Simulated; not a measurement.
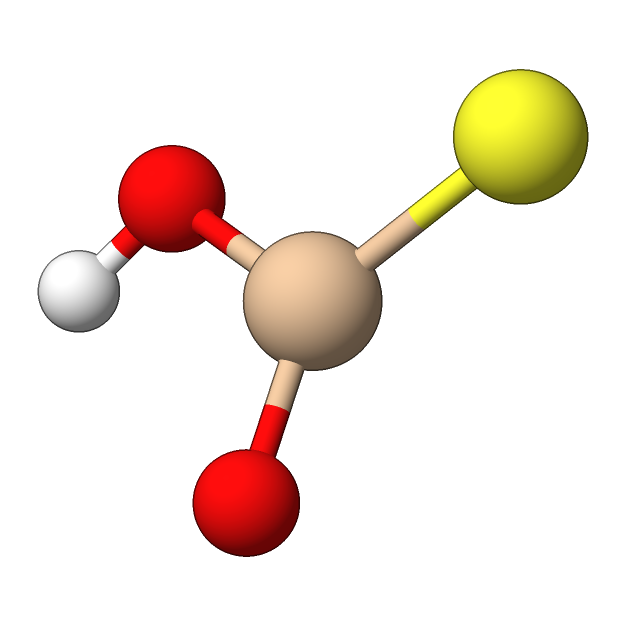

The picture shows a molecular structure as a ball-and-stick model. Colours: oxygen red, silicon light orange, sulfur yellow, hydrogen white.

State: charge −1, singlet. Computed geometry: PBE-D4/def2-SVPD optimisation. No frequency run is at hand to confirm it as a minimum.

Description:

It has 5 atoms: 1 hydrogen, 2 oxygen, 1 sulfur and 1 silicon (HO₂SSi⁻). This geometry has Cs symmetry. All atoms lie on one plane. Coordination: 1 Si trigonal planar; 1 O bent.

Run time: the run behind this (5 atoms in its input) took 7.5 s on 2 threads of Arm Neoverse V2. The host was shared with other jobs. The program was a development build.
